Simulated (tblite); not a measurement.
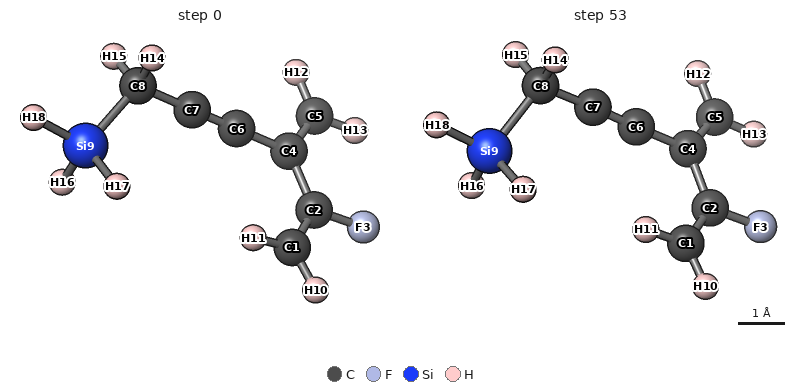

The structure of C7H9FSi before (left) and after (right) a relaxation, at one scale.

Style: ball-and-stick. Shown at a tilt.

All numbers below come from tblite 0.8.0, GFN2-xTB geometry optimisation, gas phase. 

What changed between the two?

Answer. H10 moves most after the best rigid fit: 0.27 Å. By element the largest moves are H 0.27 Å, C 0.17 Å, Si 0.15 Å, F 0.10 Å. Near-neighbour distances that change, for instance: C8–Si9 1.864 → 1.915 Å, C7–C8 1.478 → 1.438 Å, Si9–H17 1.493 → 1.464 Å, C4–C5 1.358 → 1.339 Å. Among the angles between lasting bonds that change: C2–C4–C6 121.1° → 115.9°, C5–C4–C6 117.4° → 122.0°, C2–C1–H11 123.6° → 120.3°. The energy falls by 0.134 eV in 53 geometry steps.

Time and hardware: the GFN2-xTB geometry optimisation behind this (18 atoms in its input) took 0.43 s (wall time) on one thread of Arm Neoverse V1, with a peak memory of 0.18 GiB. The host was shared with other jobs.
